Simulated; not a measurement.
# Bi₂Te₂S and Bi₂Te₂Se: how the bands change down the column

Bi₂Te₂S and Bi₂Te₂Se in single layers of one structure, both calculated with the PBE functional and spin–orbit coupling. They differ in one element alone, S and Se, which stand in one column of the periodic table. Each panel has its zero at its own valence-band top.

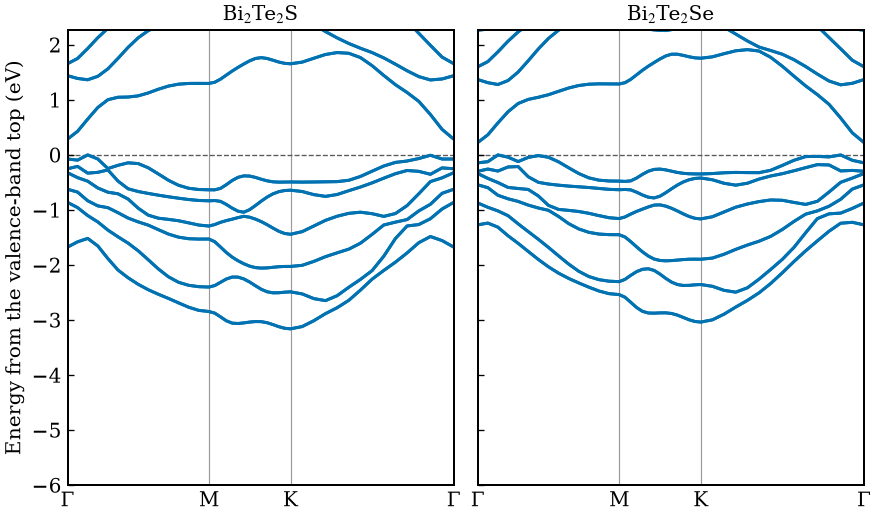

| compound | a (Å) | gap on the path (eV) | kind | valence top | conduction bottom |
| --- | --- | --- | --- | --- | --- |
| Bi₂Te₂S | 4.25 | 0.29 | indirect | between Γ and M (about 14 % of the way from Γ) | Γ |
| Bi₂Te₂Se | 4.35 | 0.22 | indirect | between Γ and M (about 14 % of the way from Γ) | Γ |

From Bi₂Te₂S to Bi₂Te₂Se the gap falls, from 0.29 to 0.22 eV. Both gaps are indirect on this path. Spin–orbit coupling is included.

Run times and hardware (SCF and bands, PBE, spin-orbit, 5 atoms, k-mesh 12×12×1, cutoff 420 eV), on shared hosts:

| formula | hardware | wall time |
| --- | --- | --- |
| Bi2Te2S | 4 threads of Intel Xeon 6975P-C (Granite Rapids) | 94 s |
| Bi2Te2Se | 4 threads of AMD EPYC 9R14 (Zen 4) | 3.4 min |
